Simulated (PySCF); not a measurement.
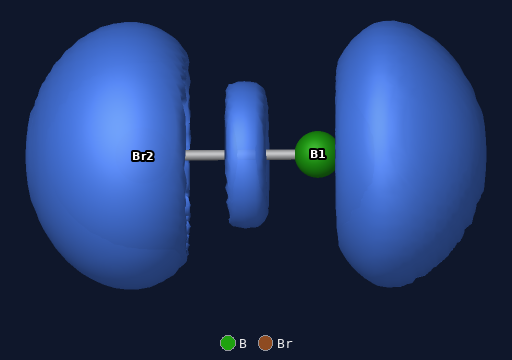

The picture shows: BBr (charge +1, doublet). Isosurface of the electron localisation function at 0.8 (blue), seen from one side. Only the valence region is drawn (cores and ρ < 0.01 e/Å³ removed).

Level of theory: PBE0/6-31G(d,p), non-relativistic, at a bond length of 1.758 Å (PySCF).

Identify the bonds, lone pairs and shells in this picture.

The ELF exceeds this value in one region between bonded B–Br atoms (shared pairs), one ring or bowl of non-bonding electrons around Br and one lobe on B, pointing away from the bonds (non-bonding electrons).

Values along some short contacts:
B–Br (1.76 Å): the ELF peaks at about 0.85 between the atoms (a short, strongly polar bond).
